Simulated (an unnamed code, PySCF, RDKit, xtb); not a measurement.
# CuSiNHO+: from the formula to a structure, part 3 of 3

Only the formula CuSiNHO+ is given (charge +1). Aim: find the structure of lowest free energy at 298.15 K, then its properties.

xtb, the unnamed code and PySCF; isolated molecules. Earlier steps stand in the parts before.

## 13. Density, orbitals and dipole (PBE0/def2-TZVPD)

Contents of input.yaml:

```yaml
crystal:
  periodic: [false, false, false]
  atoms:
    - symbol: Cu
      position_ang: [2.380795, -2.350273, 3.166118]
    - symbol: N
      position_ang: [-1.735662, -0.136679, 1.710667]
    - symbol: O
      position_ang: [0.720716, -1.763482, 2.501009]
    - symbol: Si
      position_ang: [-0.592561, -1.125758, 2.019171]
    - symbol: H
      position_ang: [-2.649478, -0.087763, 1.274396]
basis:
  gaussian:
    orbitals: def2-TZVPD
total_charge: 1
hamiltonian:
  xc: pbe0
output:
  forces: true
  orbitals: {seedname: orbitals}
```

Run with:

```
dft run input.yaml --threads 1 --pin off --max-ram 2610MiB --events-out events.jsonl --progress --plain --runs-dir runs
```

The program printed, cut to the lines that bear on the results:

```text
Warning: RAYON_NUM_THREADS=1 ignored (pool sized by the plan → 1); use --threads N
Functional definition: PBE0
  name "PBE0"
[...]
1258 factors; their error is unknown
[...]
mean field -56052.17888505 eV, -2059.8795804940 hartree, gradient 2.0e-5 eV, S^2 0.000000; 0 other end points of the search recorded, 0 dependent functions left out
[...]
reference -56052.17892164 eV, -2059.8795818389 hartree; 29, 29 occupied and 148, 148 virtual orbitals, 1258 factors
[...]
Atom 0 at     2.380795    -2.350273     3.166118 Å, force    -0.043303     0.007127    -0.019434 eV/Å
Atom 1 at    -1.735662    -0.136679     1.710667 Å, force     0.149927    -0.145200     0.036498 eV/Å
Atom 2 at     0.720716    -1.763482     2.501009 Å, force    -0.716503     0.386840    -0.252887 eV/Å
Atom 3 at    -0.592561    -1.125758     2.019171 Å, force     0.327620    -0.124295     0.128983 eV/Å
Atom 4 at    -2.649478    -0.087763     1.274396 Å, force     0.282260    -0.124473     0.106840 eV/Å
Dipole moment:     0.203086    -0.290544     0.025442 e Å
```

It took 22 s on 1 thread of AMD EPYC (Zen 3), shared host; peak memory 0.42 GiB.

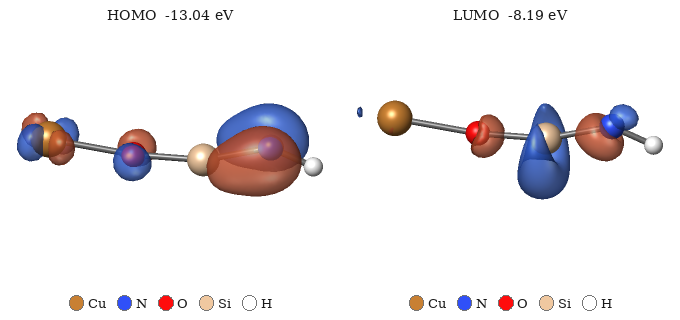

Frontier orbitals of this run, surfaces at ±0.2 Å^-3/2.

## 14. Frequencies after a tight-binding relaxation (GFN2-xTB)

Contents of start.xyz:

```xyz
5
c652a
Cu     2.380795    -2.350273     3.166118
N     -1.735662    -0.136679     1.710667
O      0.720716    -1.763482     2.501009
Si    -0.592561    -1.125758     2.019171
H     -2.649478    -0.087763     1.274396
```

Run with:

```
xtb start.xyz --gfn 2 --ohess tight --chrg 1
```

The program printed, cut to the lines that bear on the results:

```text
[...]
         ::                     SUMMARY                     ::
         :::::::::::::::::::::::::::::::::::::::::::::::::::::
         :: total energy             -12.743002013751 Eh    ::
         :: gradient norm              0.000400895217 Eh/a0 ::
         :: HOMO-LUMO gap              4.422353133256 eV    ::
         ::.................................................::
         :: SCC energy               -12.838071488176 Eh    ::
         :: -> isotropic ES            0.102641269513 Eh    ::
         :: -> anisotropic ES         -0.003683417912 Eh    ::
         :: -> anisotropic XC         -0.036706993335 Eh    ::
         :: -> dispersion             -0.002537039800 Eh    ::
         :: repulsion energy           0.095069474424 Eh    ::
         :: add. restraining           0.000000000000 Eh    ::
         :: total charge               1.000000000000 e     ::
         :::::::::::::::::::::::::::::::::::::::::::::::::::::
[...]
          | TOTAL ENERGY              -12.743002013752 Eh   |
          | TOTAL ENTHALPY            -12.718595285326 Eh   |
          | TOTAL FREE ENERGY         -12.754726880829 Eh   |
          | GRADIENT NORM               0.000400906681 Eh/α |
[...]
```

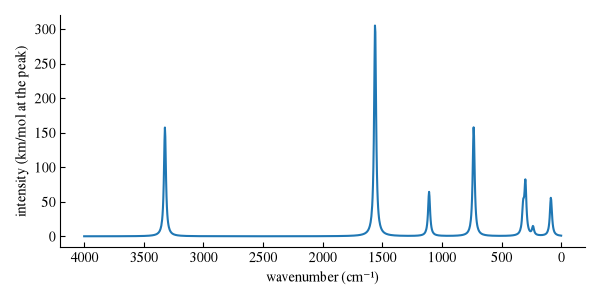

Harmonic infrared spectrum, unscaled, lines broadened by 10 cm⁻¹.

## 15. Electronic excitations (TD-PBE0/def2-SVPD)

An in-house driver calls PySCF's response routines at TD-PBE0/def2-SVPD; it has no typed input.

The program printed:

```text
coarse grid: 26624 points
cycle   1  E = -2056.1146084987  dE =  3.452e+00  |g| = 3.835e+00  |ddm| = 5.031e+00
cycle   2  E = -2037.0207382072  dE =  1.909e+01  |g| = 6.042e+00  |ddm| = 3.030e+01
cycle   3  E = -2056.4684756234  dE = -1.945e+01  |g| = 2.402e+00  |ddm| = 3.196e+01
cycle   4  E = -2058.5953653176  dE = -2.127e+00  |g| = 2.007e+00  |ddm| = 4.314e+00
cycle   5  E = -2059.0051759218  dE = -4.098e-01  |g| = 1.336e+00  |ddm| = 1.950e+00
cycle   6  E = -2059.0648372269  dE = -5.966e-02  |g| = 1.047e+00  |ddm| = 1.610e+00
cycle   7  E = -2059.3372255596  dE = -2.724e-01  |g| = 5.765e-01  |ddm| = 1.204e+00
cycle   8  E = -2059.3806680254  dE = -4.344e-02  |g| = 2.418e-01  |ddm| = 1.015e+00
cycle   9  E = -2059.3931019304  dE = -1.243e-02  |g| = 5.267e-02  |ddm| = 3.096e-01
cycle  10  E = -2059.3937028853  dE = -6.010e-04  |g| = 8.269e-03  |ddm| = 9.599e-02
cycle  11  E = -2059.3937141866  dE = -1.130e-05  |g| = 6.471e-04  |ddm| = 1.272e-02
cycle  12  E = -2059.3937143487  dE = -1.621e-07  |g| = 2.376e-04  |ddm| = 1.576e-03
final grid: 52536 points
cycle  13  E = -2059.3937726241  dE = -5.743e-09  |g| = 3.878e-04  |ddm| = 1.893e-03
cycle  14  E = -2059.3937725261  dE =  9.803e-08  |g| = 8.615e-04  |ddm| = 1.730e-03
cycle  15  E = -2059.3937726517  dE = -1.256e-07  |g| = 6.727e-05  |ddm| = 1.159e-03
cycle  16  E = -2059.3937726527  dE = -9.468e-10  |g| = 2.391e-05  |ddm| = 1.033e-04
converged SCF energy = -2059.3937726527

Static polarisability (au): isotropic 43.662, principal 33.210 33.895 63.879

Singlet excitations
state   eV       nm        f      main configurations
  1   3.0605    405.1   0.01022   H->L 0.77, H->L+1 0.20
  2   3.1102    398.6   0.00050   H-1->L 0.72, H-5->L+1 0.13, H-5->L 0.09
  3   3.1690    391.2   0.00242   H-2->L 0.70, H-2->L+1 0.20
  4   3.3231    373.1   0.00000   H-3->L 0.67, H-3->L+1 0.27
  5   3.3231    373.1   0.00000   H-4->L 0.67, H-4->L+1 0.27
  6   3.5397    350.3   0.01451   H-5->L 0.56, H-1->L+1 0.24, H-1->L 0.18
  7   4.0962    302.7   0.03498   H-6->L 0.54, H-2->L+1 0.15, H-2->L 0.14
  8   4.5193    274.3   0.01422   H->L+1 0.60, H-2->L+1 0.16, H->L 0.16

Triplet excitations (Tamm-Dancoff, eV): 2.4895 2.7167 2.7686
```

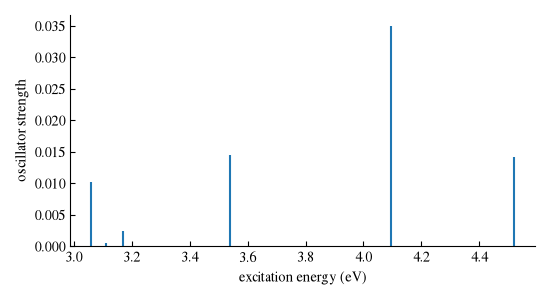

Vertical excitations as sticks.

The roots found:

```
excited state  energy (eV)  strength
            1        3.061    0.0102
            2        3.110    0.0005
            3        3.169    0.0024
            4        3.323    0.0000
            5        3.323    0.0000
            6        3.540    0.0145
            7        4.096    0.0350
            8        4.519    0.0142
```

## 16. NMR shieldings (GIAO PBE0/pcSseg-1)

An in-house driver calls PySCF's response routines at GIAO PBE0/pcSseg-1; it has no typed input.

The program printed:

```text
coarse grid: 26624 points
cycle   1  E = -2054.4941963359  dE =  5.250e+00  |g| = 6.061e+00  |ddm| = 3.441e+00
cycle   2  E = -2024.4977672890  dE =  3.000e+01  |g| = 1.396e+01  |ddm| = 1.016e+01
cycle   3  E = -2057.7301154238  dE = -3.323e+01  |g| = 4.846e+00  |ddm| = 8.928e+00
cycle   4  E = -2044.8321542505  dE =  1.290e+01  |g| = 4.357e+00  |ddm| = 4.848e+00
cycle   5  E = -2058.4613562014  dE = -1.363e+01  |g| = 2.376e+00  |ddm| = 5.175e+00
cycle   6  E = -2059.4145606351  dE = -9.532e-01  |g| = 1.231e+00  |ddm| = 1.533e+00
cycle   7  E = -2059.5689637986  dE = -1.544e-01  |g| = 4.323e-01  |ddm| = 7.521e-01
cycle   8  E = -2059.5905636955  dE = -2.160e-02  |g| = 2.798e-01  |ddm| = 5.365e-01
cycle   9  E = -2059.6096308429  dE = -1.907e-02  |g| = 2.583e-02  |ddm| = 1.969e-01
cycle  10  E = -2059.6098336620  dE = -2.028e-04  |g| = 4.373e-03  |ddm| = 3.228e-02
cycle  11  E = -2059.6098379240  dE = -4.262e-06  |g| = 3.210e-03  |ddm| = 7.588e-03
cycle  12  E = -2059.6098402136  dE = -2.290e-06  |g| = 9.405e-04  |ddm| = 2.715e-03
final grid: 52536 points
cycle  13  E = -2059.6099340928  dE =  1.803e-07  |g| = 2.088e-03  |ddm| = 1.668e-03
cycle  14  E = -2059.6099319509  dE =  2.142e-06  |g| = 5.250e-03  |ddm| = 2.608e-03
cycle  15  E = -2059.6099345348  dE = -2.584e-06  |g| = 1.593e-04  |ddm| = 1.796e-03
cycle  16  E = -2059.6099345377  dE = -2.932e-09  |g| = 8.791e-05  |ddm| = 1.074e-04
cycle  17  E = -2059.6099345406  dE = -2.896e-09  |g| = 3.368e-05  |ddm| = 1.758e-04
cycle  18  E = -2059.6099345409  dE = -2.965e-10  |g| = 1.628e-05  |ddm| = 5.408e-05
converged SCF energy = -2059.6099345409

GIAO shielding tensors (ppm)
atom      isotropic    diamagn.    paramagn.     s11        s22        s33       span
  0 Cu    1761.719    2401.431    -639.712   1438.316   1440.440   2406.403    968.087
  1 N      236.975     320.765     -83.791    206.075    209.649    295.201     89.126
  2 O      351.424     389.843     -38.418    303.087    322.297    428.890    125.803
  3 Si     398.069     883.348    -485.278    146.807    155.832    891.570    744.763
  4 H       27.788      28.173      -0.386     21.048     21.805     40.511     19.463
```

Isotropic shieldings (absolute, not shifts):

```
atoms  shielding (ppm)
  Cu1           1761.7
   N2            237.0
   O3            351.4
  Si4            398.1
   H5            27.79
```

## 17. One electron fewer at the same geometry (PBE0/def2-TZVPD)

Contents of input.yaml:

```yaml
crystal:
  periodic: [false, false, false]
  atoms:
    - {symbol: Cu, position_ang: [2.380795, -2.350273, 3.166118]}
    - {symbol: N, position_ang: [-1.735662, -0.136679, 1.710667]}
    - {symbol: O, position_ang: [0.720716, -1.763482, 2.501009]}
    - {symbol: Si, position_ang: [-0.592561, -1.125758, 2.019171]}
    - {symbol: H, position_ang: [-2.649478, -0.087763, 1.274396]}
basis:
  gaussian:
    orbitals: def2-TZVPD
total_charge: 2
magnetization:
  spin_polarized: true
  initial_magnetization: 1
hamiltonian:
  xc: {name: PBE0}
```

Run with:

```
dft run input.yaml --threads 1 --pin off --max-ram 2610MiB --events-out events.jsonl --progress --plain --runs-dir runs
```

The program printed, cut to the lines that bear on the results:

```text
Warning: RAYON_NUM_THREADS=1 ignored (pool sized by the plan → 1); use --threads N
[... 2 set-up lines as earlier in the session ...]
[...]
1258 factors; their error is unknown
[...]
mean field -56037.07638132 eV, -2059.3245737189 hartree, gradient 8.8e-6 eV, S^2 0.778138; 6 other end points of the search recorded, 0 dependent functions left out
reference -56037.07641811 eV, -2059.3245750710 hartree; 29, 28 occupied and 148, 149 virtual orbitals, 1258 factors
Total energy: -56037.07641811 eV, -2059.3245750710 hartree
```

It took 2.9 min on 1 thread of AMD EPYC (Zen 3), shared host; peak memory 0.77 GiB.

Difference from the parent: 15.10 eV.

## 18. One electron more at the same geometry (PBE0/def2-TZVPD)

input.yaml: that of step 17 with these lines changed.

```diff
@@ -11,3 +11,2 @@
     orbitals: def2-TZVPD
-total_charge: 2
 magnetization:
@@ -17 +16,3 @@
   xc: {name: PBE0}
+scf:
+  lower_state_search: off
```

Run with:

```
dft run input.yaml --threads 1 --pin off --max-ram 2610MiB --events-out events.jsonl --progress --plain --runs-dir runs
```

The program printed, cut to the lines that bear on the results:

```text
Warning: RAYON_NUM_THREADS=1 ignored (pool sized by the plan → 1); use --threads N
[... 2 set-up lines as earlier in the session ...]
[...]
1258 factors; their error is unknown
[...]
mean field -56058.65271639 eV, -2060.1174894077 hartree, gradient 4.4e-6 eV, S^2 0.758055; 0 other end points of the search recorded, 0 dependent functions left out
reference -56058.65275735 eV, -2060.1174909132 hartree; 30, 29 occupied and 147, 148 virtual orbitals, 1258 factors
Total energy: -56058.65275735 eV, -2060.1174909132 hartree
Checks for a lower state left out: stability, starts, cluster_reference, orbital_swaps, neighbouring_geometries, increment
```

Run time: 20 s. Hardware: 1 thread of AMD EPYC (Zen 3), shared host; peak memory 0.47 GiB.

Parent less the species with the added electron: 6.47 eV.

## 19. The triplet at the same geometry (PBE0/def2-TZVPD)

input.yaml: that of step 18 with these lines changed.

```diff
@@ -9,10 +9,5 @@
 basis:
-  gaussian:
-    orbitals: def2-TZVPD
-magnetization:
-  spin_polarized: true
-  initial_magnetization: 1
-hamiltonian:
-  xc: {name: PBE0}
-scf:
-  lower_state_search: off
+  gaussian: {orbitals: def2-TZVPD}
+total_charge: 1
+hamiltonian: {xc: {name: PBE0}}
+magnetization: {spin_polarized: true, initial_magnetization: 2}
```

Run with:

```
dft run input.yaml --threads 1 --pin off --max-ram 2610MiB --events-out events.jsonl --progress --plain --runs-dir runs
```

The program printed, cut to the lines that bear on the results:

```text
Warning: RAYON_NUM_THREADS=1 ignored (pool sized by the plan → 1); use --threads N
[... 2 set-up lines as earlier in the session ...]
[...]
1258 factors; their error is unknown
[...]
mean field -56049.62175478 eV, -2059.7856076902 hartree, gradient 4.2e-6 eV, S^2 2.007039; 4 other end points of the search recorded, 0 dependent functions left out
reference -56049.62179939 eV, -2059.7856093295 hartree; 30, 28 occupied and 147, 149 virtual orbitals, 1258 factors
Total energy: -56049.62179939 eV, -2059.7856093295 hartree
```

Wall time 1.8 min (1 thread of AMD EPYC (Zen 3), shared host); peak memory 0.79 GiB.

It lies 2.56 eV above the singlet.

## 20. Stability of the closed-shell solution (PBE0/def2-SVP)

Contents of job.py:

```python
# [NH+]#[Si][O][Cu]
from pyscf import gto, dft

mol = gto.M(
    atom='''
Cu   2.380795  -2.350273   3.166118
N   -1.735662  -0.136679   1.710667
O    0.720716  -1.763482   2.501009
Si  -0.592561  -1.125758   2.019171
H   -2.649478  -0.087763   1.274396
''',
    spin=0,
    charge=1,
    max_memory=1860,
    basis='def2-svp',
    verbose=3,
)

mf = dft.RKS(mol)
mf.xc = 'pbe0'
mf = mf.density_fit(auxbasis='def2-universal-jkfit')
mf.max_cycle = 100
mf.grids.level = 3
mf.kernel()
if not mf.converged:
    mf = mf.newton().run(mf.mo_coeff, mf.mo_occ)

etot = mf.e_tot
print(f'total energy: {etot:.8f} hartree')
mo_i, mo_e, stable_i, stable_e = mf.stability(internal=True, external=True, return_status=True)
print('stable: internal', stable_i, 'external', stable_e)
```

Run with:

```
OMP_NUM_THREADS=1 python job.py
```

The program printed:

```text
converged SCF energy = -2059.37249645103
total energy: -2059.37249645 hartree
<class 'pyscf.df.df_jk.DFRKS'> wavefunction is stable in the internal stability analysis
<class 'pyscf.df.df_jk.DFRKS'> wavefunction is stable in the real -> complex stability analysis
<class 'pyscf.df.df_jk.DFRKS'> wavefunction is stable in the RHF/RKS -> UHF/UKS stability analysis
stable: internal True external True
```

## 21. Results

This closing draws on all 3 parts.

| quantity | value |
| --- | --- |
| lowest structure found | [NH][Si][O][Cu] ‡, singlet, Cs |
| next finalist | O=[Si]=[NH+][Cu], singlet, 3.5 kcal/mol higher in G |
| share at equilibrium, among the finalists | 99.7 % |
| funnel | 86 starts, 36 minima at GFN2-xTB, 7 screening runs, 2 rescued, 3 relaxed, 3 ranked |
| harmonic wavenumbers, lowest and highest (PBE0-D3(BJ)/def2-SVP) | 57 and 3712 cm⁻¹ |
| rotational constants, same geometry | 7.371, 0.03965, 0.03943 cm⁻¹ |
| HOMO energy (PBE0/def2-TZVPD) | -13.04 eV |
| LUMO energy (PBE0/def2-TZVPD) | -8.19 eV |
| HOMO–LUMO gap (PBE0/def2-TZVPD) | 4.85 eV |
| lowest excitation (TD-PBE0/def2-SVPD) | 3.06 eV (f = 0.010) |
| lowest triplet excitation, same level, Tamm-Dancoff | 2.49 eV |
| vertical ionisation energy | 15.10 eV |
| vertical recombination energy (electron added) | 6.47 eV |
| vertical triplet less singlet | +2.56 eV |

**Reading.** The search ends on `[NH][Si][O][Cu]` ‡. The margin, 3.5 kcal/mol, is modest. GFN2-xTB, r2SCAN-D4/def2-SVP, PBE0-D3(BJ)/def2-SVP and HF/def2-TZVP already put its bonding pattern lowest among the structures in one piece; HF/STO-3G and MP2/def2-TZVP favour the singlet O=[Si]=[NH+][Cu]. A large T1 diagnostic among the finalists warns that one reference determinant may not suffice. It concerns: the winner; the finalist O=[Si]=[NH+][Cu] (singlet); the finalist O[Si]#[N+][Cu] (singlet). The search is not exhaustive (a finite list of starts, one conformer a finalist), so a lower isomer can't be ruled out.

‡ marks the bonded skeleton alone, with all bonds drawn single: no Lewis structure was assigned that passes a check against the bond lengths.
